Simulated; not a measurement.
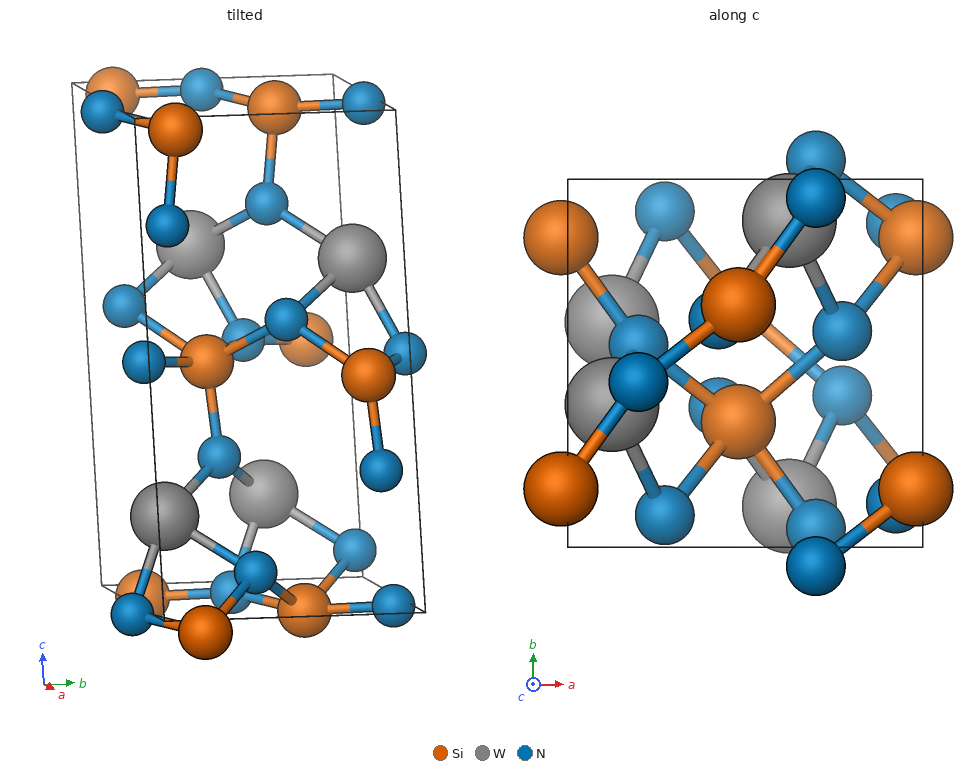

A ball-and-stick picture of a crystal structure, seen slightly off an axis and along the c axis. One conventional unit cell is framed, with atoms on its boundary repeated. Cell: a = 4.95 Å, b = 4.97 Å, c = 9.36 Å, α = 90.00°, β = 104.59°, γ = 90.00°.

The model was built from a structure type filled with these elements by a generator (whether the compound takes this form wasn't checked). Earlier steps of the study, as a rule a relaxation of our own, may have changed the cell and positions, so they can lie some per cent off the listed ones. An electronic-structure calculation with the program was run on it.

What is this?

Answer. It has the composition SiWN3. It belongs to space group Cc (No. 9) and has a base-centred monoclinic lattice. Atoms per cell: 20 (4 Si, 4 W, 12 N). Each Si is bonded to five N in a distorted trigonal bipyramidal arrangement at about 1.8 to 2.0 Å. W is surrounded by five N at about 1.9 to 2.0 Å. N takes three kinds of site: 4a with two Si and one W (about 1.8 Å to Si, 2.0 Å to W); 4a with two Si and two W in a distorted tetrahedral arrangement (about 1.9 to 2.0 Å to Si, 2.0 Å to W); 4a with two W and one Si in a distorted trigonal planar arrangement (about 1.9 to 2.0 Å to W, 1.8 Å to Si). Not all metal-metal contacts are counted. The bonds build a three-dimensional framework.

Setup: DFT PBE, scalar-relativistic, plane waves, PAW; plane-wave cutoff 420 eV, k-points about 0.17 Å⁻¹ apart, Gaussian smearing of 0.1 eV, no spin polarisation.

Is the electronic structure metallic or gapped?

Answer. A metal: bands cross the Fermi level.

What does a Bader analysis give?

Answer. Si +3.04 e; W +2.22 e; N -1.88 to -1.63 e.

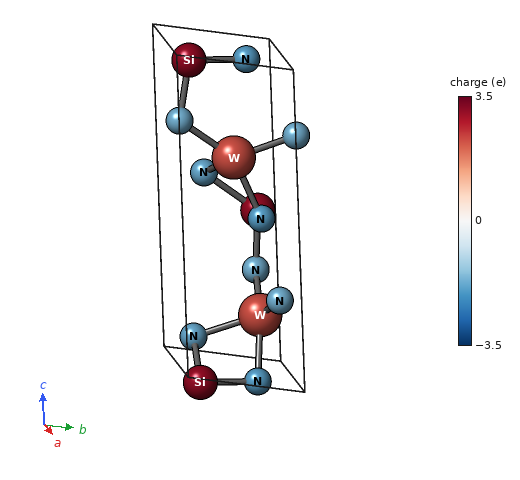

The atoms coloured by those charges. The run's cell of 10 atoms is drawn, so axes and origin can differ from the first picture.

Is the structure in equilibrium?

Answer. Yes. The largest force is 0.01 eV/Å. The pressure is 0.0 GPa, close to zero.

Time and hardware: the PBE single point behind this (10 atoms in its input) took 15 min (wall time) on one thread of Intel Xeon at 2.5 GHz (Skylake/Cascade Lake), with a peak memory of 1.4 GiB. Command: `dft run input.yaml --threads 1 --pin off --max-ram 2560MiB --backend cpu --events-out ev --progress --plain --runs-dir out`. The host was shared with other jobs. The program was a development build.
